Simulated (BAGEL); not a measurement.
# C2H2ClNO (SMILES [H]/N=C(\Cl)C=O): HF/3-21G (density fitting with qzvpp-jkfit)

What is the energy change on altering one bond length of C2H2ClNO at HF/3-21G (density fitting with qzvpp-jkfit)? 

The results are computed with BAGEL 1.2.2.

3 further runs of the same task are left out: 3 that didn't finish. Runs told in other sessions of the task aren't counted.

### Step 1. The molecule

C2H2ClNO: 7 atoms, total charge 0, spin state singlet. As SMILES, `[H]/N=C(\Cl)C=O`. Geometry: relaxed at PBE0-D4/def2-TZVP. This is one conformer, not always the lowest.

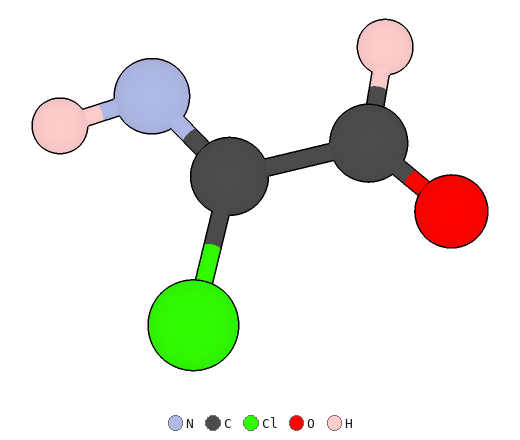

Viewed from a chosen angle; nitrogen light blue, carbon dark grey, chlorine green, oxygen red, hydrogen pink.

### Step 2. A single-point energy at HF/3-21G (density fitting with qzvpp-jkfit)

Contents of input.json:

```json
{ "bagel": [

{
  "title": "molecule",
  "basis": "3-21g",
  "df_basis": "qzvpp-jkfit",
  "angstrom": "true",
  "geometry": [
    { "atom": "N", "xyz": [   -0.829300,    0.990200,    0.522700 ] },
    { "atom": "C", "xyz": [   -0.020100,    0.045300,    0.378000 ] },
    { "atom": "Cl", "xyz": [    0.788500,   -0.819800,    1.644400 ] },
    { "atom": "C", "xyz": [    0.303600,   -0.408100,   -1.022200 ] },
    { "atom": "O", "xyz": [    1.056700,   -1.295000,   -1.285900 ] },
    { "atom": "H", "xyz": [   -0.994700,    1.236400,    1.496800 ] },
    { "atom": "H", "xyz": [   -0.243500,    0.183000,   -1.779500 ] }
  ]
},
{ "title": "hf" },
{ "title": "print", "file": "orbitals.molden", "orbitals": "true" }

]}
```

Launch:

```
$ BAGEL_NUM_THREADS=1 BAGEL input.json > input.out
```

What it wrote:

```text
* using 1 threads per process

  ===============================================================
  ===============================================================

  *** Geometry ***

  { "atom" : "N", "xyz" : [     -1.567150,      1.871207,      0.987760 ] },
  { "atom" : "C", "xyz" : [     -0.037983,      0.085605,      0.714316 ] },
  { "atom" : "Cl", "xyz" : [      1.490049,     -1.549197,      3.107466 ] },
  { "atom" : "C", "xyz" : [      0.573721,     -0.771197,     -1.931678 ] },
  { "atom" : "O", "xyz" : [      1.996874,     -2.447195,     -2.429999 ] },
  { "atom" : "H", "xyz" : [     -1.879711,      2.336457,      2.828542 ] },
  { "atom" : "H", "xyz" : [     -0.460148,      0.345820,     -3.362768 ] },

  Number of auxiliary basis functions:      468

  Since a DF basis is specified, we compute 2- and 3-index integrals:
    o Being stored without compression. Storage requirement is 0.011 GB

  Number of basis functions:       53
  Number of electrons      :       46

    * METHOD: MOLECULE                             0.13

  *** RHF ***

  === Nuclear Repulsion ===
   199.7475934529

      * DIIS with orbital gradients will be used.

  === RHF iteration (3-21g) ===
      0       -662.08380278          0.02986271           0.03
      1       -662.17306451          0.02565632           0.03
      2       -662.29361241          0.00228127           0.03
      3       -662.29680339          0.00101977           0.03
      4       -662.29733364          0.00049503           0.03
      5       -662.29748913          0.00013576           0.03
      6       -662.29750069          0.00003450           0.03
      7       -662.29750137          0.00000736           0.03
      8       -662.29750141          0.00000282           0.03
      9       -662.29750142          0.00000117           0.03
     10       -662.29750142          0.00000031           0.03
     11       -662.29750142          0.00000011           0.03
     12       -662.29750142          0.00000006           0.03
     13       -662.29750142          0.00000003           0.03
     14       -662.29750142          0.00000001           0.03
    * SCF iteration converged.

    * Permanent dipole moment:
           (    0.594649,    -0.708223,    -0.348637) a.u.

    * METHOD: HF                                   0.55

    * METHOD: PRINT                                0.00

  ===============================================================
```

Run time: 0.85 s. Hardware: 1 thread of Arm Neoverse V2, shared host; peak memory 0.085 GiB.

### Step 3. The distorted shape, same level

Contents of input.json:

```json
{ "bagel" : [

{
  "title" : "molecule",
  "basis" : "3-21g",
  "df_basis" : "qzvpp-jkfit",
  "angstrom" : true,
  "geometry" : [
    { "atom" : "N", "xyz" : [      -1.233872,       1.462617,       0.595045 ] },
    { "atom" : "C", "xyz" : [      -0.020100,       0.045300,       0.378000 ] },
    { "atom" : "Cl", "xyz" : [       0.788500,      -0.819800,       1.644400 ] },
    { "atom" : "C", "xyz" : [       0.303600,      -0.408100,      -1.022200 ] },
    { "atom" : "O", "xyz" : [       1.056700,      -1.295000,      -1.285900 ] },
    { "atom" : "H", "xyz" : [      -1.399272,       1.708817,       1.569145 ] },
    { "atom" : "H", "xyz" : [      -0.243500,       0.183000,      -1.779500 ] }
  ]
},

{
  "title" : "hf"
},

{
  "title" : "print",
  "file" : "orbitals.molden",
  "orbitals" : true
}

]}
```

Launch:

```
$ BAGEL_NUM_THREADS=1 BAGEL input.json > input.out
```

What it wrote:

```text
* using 1 threads per process

  ===============================================================
  ===============================================================

  *** Geometry ***

  { "atom" : "N", "xyz" : [     -2.331680,      2.763946,      1.124472 ] },
  { "atom" : "C", "xyz" : [     -0.037983,      0.085605,      0.714316 ] },
  { "atom" : "Cl", "xyz" : [      1.490049,     -1.549197,      3.107466 ] },
  { "atom" : "C", "xyz" : [      0.573721,     -0.771197,     -1.931678 ] },
  { "atom" : "O", "xyz" : [      1.996874,     -2.447195,     -2.429999 ] },
  { "atom" : "H", "xyz" : [     -2.644241,      3.229196,      2.965254 ] },
  { "atom" : "H", "xyz" : [     -0.460148,      0.345820,     -3.362768 ] },

  Number of auxiliary basis functions:      468

  Since a DF basis is specified, we compute 2- and 3-index integrals:
    o Being stored without compression. Storage requirement is 0.011 GB

  Number of basis functions:       53
  Number of electrons      :       46

    * METHOD: MOLECULE                             0.13

  *** RHF ***

  === Nuclear Repulsion ===
   185.4310710071

      * DIIS with orbital gradients will be used.

  === RHF iteration (3-21g) ===
      0       -661.70399141          0.03968885           0.03
      1       -661.35394110          0.05574553           0.03
      2       -662.06645099          0.00757101           0.03
      3       -662.07955185          0.00313951           0.03
      4       -662.08279240          0.00078049           0.03
      5       -662.08332624          0.00044918           0.03
      6       -662.08354022          0.00040040           0.03
      7       -662.08364594          0.00028600           0.03
      8       -662.08379456          0.00027654           0.03
      9       -662.08399793          0.00016539           0.03
     10       -662.08409647          0.00012986           0.03
     11       -662.08416888          0.00004533           0.03
     12       -662.08416906          0.00001673           0.03
     13       -662.08416963          0.00000685           0.03
     14       -662.08416967          0.00000367           0.03
     15       -662.08416969          0.00000178           0.03
     16       -662.08416969          0.00000065           0.03
     17       -662.08416969          0.00000032           0.03
     18       -662.08416969          0.00000018           0.03
     19       -662.08416969          0.00000011           0.03
     20       -662.08416969          0.00000005           0.03
     21       -662.08416969          0.00000002           0.03
     22       -662.08416969          0.00000001           0.03
     23       -662.08416969          0.00000000           0.03
    * SCF iteration converged.

    * Permanent dipole moment:
           (    0.232253,    -0.283678,    -0.260541) a.u.

    * METHOD: HF                                   0.81

    * METHOD: PRINT                                0.00

  ===============================================================
```

Run time: 1.1 s. Hardware: 1 thread of Arm Neoverse V2, shared host; peak memory 0.085 GiB.

### Step 4. Results

Level: HF/3-21G (density fitting with qzvpp-jkfit).

```
                                                         quantity          value
                                        first shape: total energy  -662.29750 Eh
                                       first shape: dipole moment         2.51 D
                                         first shape: HOMO energy      -11.96 eV
                                         first shape: LUMO energy        1.81 eV
                                       first shape: HOMO–LUMO gap       13.77 eV
                                    distorted shape: total energy  -662.08417 Eh
                                   distorted shape: dipole moment         1.14 D
                                     distorted shape: HOMO energy       -9.63 eV
                                     distorted shape: LUMO energy       -0.81 eV
                                   distorted shape: HOMO–LUMO gap        8.82 eV
energy change with the N1–C2 bond stretched from 1.252 to 1.879 Å       5.805 eV
```

What this shows: With the N1–C2 bond stretched from 1.252 to 1.879 Å the energy rises by 5.81 eV (560 kJ/mol). The first shape isn't relaxed at this level, so the change isn't measured from a minimum. A restricted reference can't describe the breaking bond well at this length.
